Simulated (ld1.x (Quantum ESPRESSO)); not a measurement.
**Run report: V, pseudopotential generation**

Vanadium (V, Z = 23), core [Ne] 3s2, reference valence 3p6 3d3.5 4s1.5 4p0, valence charge 11. Level asked for: ultrasoft potential, LDA (PZ), scalar-relativistic, made with ld1.x (Quantum ESPRESSO) 7.5.

Input:
```
 &input
   title='V', zed=23., rel=1, dft='PZ', iswitch=3,
   config='[Ar] 3d3.5 4s1.5 4p0',
   nld=3, rlderiv=2.45, eminld=-5.0, emaxld=5.0, deld=0.02
 /
 &inputp
   pseudotype=3, tm=.true., lloc=-1, rcloc=1.00,
   nlcc=.false.,
   which_augfun='PSQ', rmatch_augfun=1.10,
   file_pseudopw='V.UPF', file_wfcaegen='ae.wfc', file_wfcncgen='nc.wfc', file_beta='beta', file_chi='chi', file_wfcusgen='us.wfc'
 /
6
4S  1  0   1.50   0.00  2.10  2.25  0.0
4S  1  0   0.00   0.35  2.10  2.25  0.0
3P  2  1   6.00   0.00  1.70  1.90  0.0
4P  3  1   0.00   0.00  1.70  1.90  0.0
3D  3  2   3.50   0.00  1.00  1.25  0.0
3D  3  2   0.00   0.65  1.00  1.25  0.0
 &test
   configts(1)='3p6 3d3.5 4s1.5 4p0'
 /
```

Command:
```bash
ld1.x < V.in > V.out
```

The program's output:
```
     Program LD1 v.7.5
     --------------------------- All-electron run ----------------------------

     V
     scalar relativistic calculation

     atomic number is 23.00
     dft =PZ   lsd =0 sic =0 latt =0  beta=0.20 tr2=1.0E-14
     Exchange-correlation= PZ
                           (   1   1   0   0   0   0   0)
     mesh =1181 r(mesh) = 100.93793 a.u. xmin = -7.00 dx = 0.01250
     1 Ry =  13.60569312 eV, c = 137.03599908

     n l     nl                  e(Ry)          e(Ha)          e(eV)
     1 0     1S 1( 2.00)      -393.1542      -196.5771     -5349.1357
     2 0     2S 1( 2.00)       -44.0056       -22.0028      -598.7268
     2 1     2P 1( 6.00)       -36.7866       -18.3933      -500.5070
     3 0     3S 1( 2.00)        -4.9817        -2.4908       -67.7795
     3 1     3P 1( 6.00)        -3.0860        -1.5430       -41.9871
     3 2     3D 1( 3.50)        -0.2804        -0.1402        -3.8146
     4 0     4S 1( 1.50)        -0.3238        -0.1619        -4.4052
     4 1     4P 1( 0.00)        -0.0961        -0.0481        -1.3078

     final scf error:  3.1E-15 reached in  29 iterations

     Etot =   -1894.114374 Ry,    -947.057187 Ha,  -25770.738911 eV

     Ekin =    1910.628896 Ry,     955.314448 Ha,   25995.430425 eV
     Encl =   -4515.400539 Ry,   -2257.700270 Ha,  -61435.154066 eV
     Eh   =     797.068394 Ry,     398.534197 Ha,   10844.667969 eV
     Exc  =     -86.411124 Ry,     -43.205562 Ha,   -1175.683238 eV

     normalization and overlap integrals

     s(1S/1S) =  1.000000  <r> =   0.0666  <r2> =    0.0060  r(max) =   0.0435
     s(2S/2S) =  1.000000  <r> =   0.3091  <r2> =    0.1129  r(max) =   0.2565
     s(2P/2P) =  1.000000  <r> =   0.2745  <r2> =    0.0929  r(max) =   0.2074
     s(3S/3S) =  1.000000  <r> =   0.9534  <r2> =    1.0510  r(max) =   0.8204
     s(3P/3P) =  1.000000  <r> =   1.0240  <r2> =    1.2402  r(max) =   0.8411
     s(3D/3D) =  1.000000  <r> =   1.5555  <r2> =    3.3805  r(max) =   0.8954
     s(4S/4S) =  1.000000  <r> =   3.4336  <r2> =   13.6731  r(max) =   2.7927
     s(4P/4P) =  1.000000  <r> =   4.8810  <r2> =   28.2648  r(max) =   3.8172

     ------------------------ End of All-electron run ------------------------

     --------------------- Generating US pseudopotential ---------------------

      Generating local potential from pseudized AE potential:
      Matching radius rcloc =   1.0000

      Local pseudo, rcloc= 0.990 Estimated cut-off energy=    25.07 Ry
      Wfc-us  4S rcutus= 2.258  Estimated cut-off energy=    23.56 Ry
      Wfc-us  4S rcutus= 2.258  Estimated cut-off energy=     8.88 Ry
      Wfc-us  3P rcutus= 1.896  Estimated cut-off energy=    23.83 Ry
      Wfc-us  4P rcutus= 1.896  Estimated cut-off energy=    45.24 Ry
      Wfc-us  3D rcutus= 1.239  Estimated cut-off energy=    73.45 Ry
      Wfc-us  3D rcutus= 1.239  Estimated cut-off energy=    77.02 Ry

      Problem with multipole  6  2:  6  2 l3=  0     -0.0000182

     Q pseudized with Bessel functions
     Expected ecutrho=     325.3902 due to l1=  2   l2=  2

       Warning: n=1, l=0 expected 0 nodes, found 1
       Setting wfc to zero for this iteration
       (This warning will only be printed once per wavefunction)

       Zero norm: self consistency problem; state:  3 (l=  0, j=0.0)

     ------------------- End of pseudopotential generation -------------------

     --------------------------- All-electron run ----------------------------

     V
     scalar relativistic calculation

     atomic number is 23.00
     dft =PZ   lsd =0 sic =0 latt =0  beta=0.20 tr2=1.0E-14
     Exchange-correlation= PZ
                           (   1   1   0   0   0   0   0)
     mesh =1181 r(mesh) = 100.93793 a.u. xmin = -7.00 dx = 0.01250
     1 Ry =  13.60569312 eV, c = 137.03599908

     n l     nl                  e(Ry)          e(Ha)          e(eV)
     1 0     1S 1( 2.00)      -393.1542      -196.5771     -5349.1357
     2 0     2S 1( 2.00)       -44.0056       -22.0028      -598.7268
     2 1     2P 1( 6.00)       -36.7866       -18.3933      -500.5070
     3 0     3S 1( 2.00)        -4.9817        -2.4908       -67.7795
     3 1     3P 1( 6.00)        -3.0860        -1.5430       -41.9871
     3 2     3D 1( 3.50)        -0.2804        -0.1402        -3.8146
     4 0     4S 1( 1.50)        -0.3238        -0.1619        -4.4052
     4 1     4P 1( 0.00)        -0.0961        -0.0481        -1.3078

     final scf error:  3.1E-15 reached in  29 iterations

     Etot =   -1894.114374 Ry,    -947.057187 Ha,  -25770.738911 eV

     Ekin =    1910.628896 Ry,     955.314448 Ha,   25995.430425 eV
     Encl =   -4515.400539 Ry,   -2257.700270 Ha,  -61435.154066 eV
     Eh   =     797.068394 Ry,     398.534197 Ha,   10844.667969 eV
     Exc  =     -86.411124 Ry,     -43.205562 Ha,   -1175.683238 eV

     normalization and overlap integrals

     s(1S/1S) =  1.000000  <r> =   0.0666  <r2> =    0.0060  r(max) =   0.0435
     s(2S/2S) =  1.000000  <r> =   0.3091  <r2> =    0.1129  r(max) =   0.2565
     s(2P/2P) =  1.000000  <r> =   0.2745  <r2> =    0.0929  r(max) =   0.2074
     s(3S/3S) =  1.000000  <r> =   0.9534  <r2> =    1.0510  r(max) =   0.8204
     s(3P/3P) =  1.000000  <r> =   1.0240  <r2> =    1.2402  r(max) =   0.8411
     s(3D/3D) =  1.000000  <r> =   1.5555  <r2> =    3.3805  r(max) =   0.8954
     s(4S/4S) =  1.000000  <r> =   3.4336  <r2> =   13.6731  r(max) =   2.7927
     s(4P/4P) =  1.000000  <r> =   4.8810  <r2> =   28.2648  r(max) =   3.8172

     ------------------------ End of All-electron run ------------------------

     Computing logarithmic derivative in   2.44923

       Warning: n=2, l=1 expected 0 nodes, found 1
       Setting wfc to zero for this iteration
       (This warning will only be printed once per wavefunction)

       Zero norm: self consistency problem; state:  3 (l=  0, j=0.0)
       Zero norm: self consistency problem; state:  1 (l=  1, j=0.0)
       Zero norm: self consistency problem; state:  3 (l=  0, j=0.0)

 %%%%%%%%%%%%%%%%%%%%%%%%%%%%%%%%%%%%%%%%%%%%%%%%%%%%%%%%%%%%%%%%%%%%%%%%%%%%%%
     Error in routine chargeps (1):
     negative rho
 %%%%%%%%%%%%%%%%%%%%%%%%%%%%%%%%%%%%%%%%%%%%%%%%%%%%%%%%%%%%%%%%%%%%%%%%%%%%%%

     stopping ...
```

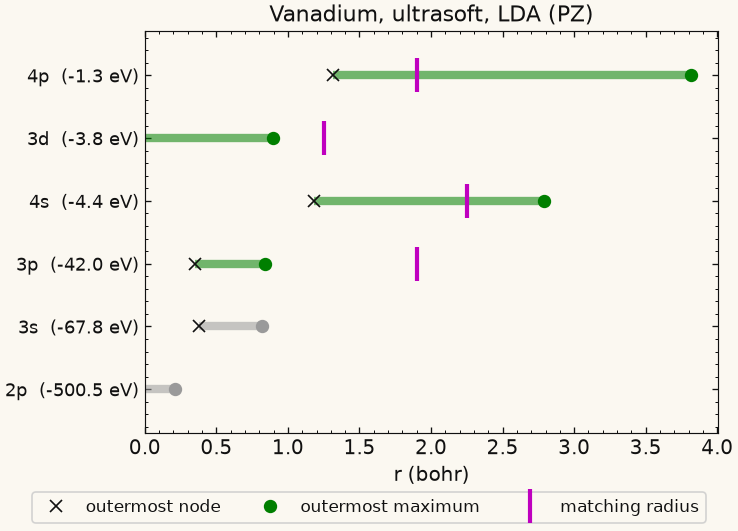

Outer shells of the all-electron reference atom: each bar runs from the outermost node (or the nucleus) to the outermost maximum of u(r); the tick is the radius chosen for the pseudo-wave. Shells without a tick have no pseudo-wave of their own. Levels, nodes and maxima are from ld1.x, scalar-relativistic.

- Radii against the shells: 3p: 1.90 bohr, outside the maximum; 4s: 2.25 bohr, between node and maximum; 3d: 1.25 bohr, outside the maximum; 4p: 1.90 bohr, between node and maximum.

What the run reported:

```
 quantity                      value
  outcome        ended with an error
 hardware  1 CPU thread, shared host
wall time                     0.66 s
```

What went wrong:

The generator stopped with the message “chargeps: negative rho”. In words: the spherical valence density built from the smooth waves and the augmentation charge turned negative at some radius.
